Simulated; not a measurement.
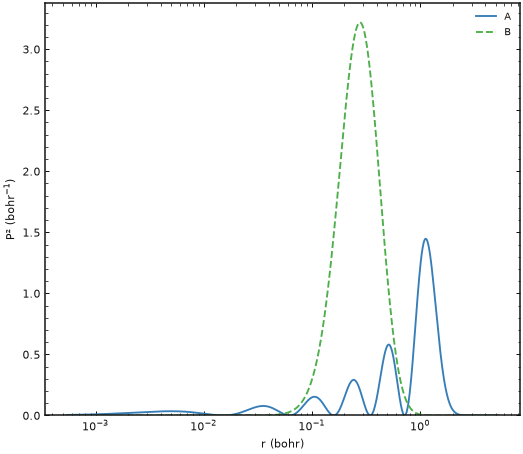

The neptunium ion Np²⁰⁺ in the configuration [Xe] 4f14 5d3 6s2. All numbers are computed, not measured: scalar-relativistic Kohn-Sham, BLYP, spin-unpolarised, spherical densities, finite nucleus (the in-house radial solver).

The plot shows the radial probability densities P² of 4f and 6s.

Which curve belongs to which orbital?

Answer. A is 6s; B is 4f. 4f: outer maximum at 0.278 bohr, ⟨r⟩ = 0.342 bohr, 0 nodes, eigenvalue −835.3 eV; 6s: outer maximum at 1.13 bohr, ⟨r⟩ = 1.12 bohr, 5 nodes, eigenvalue −383.9 eV.

The run behind this took 0.2 s of wall time on one thread (processor not recorded).
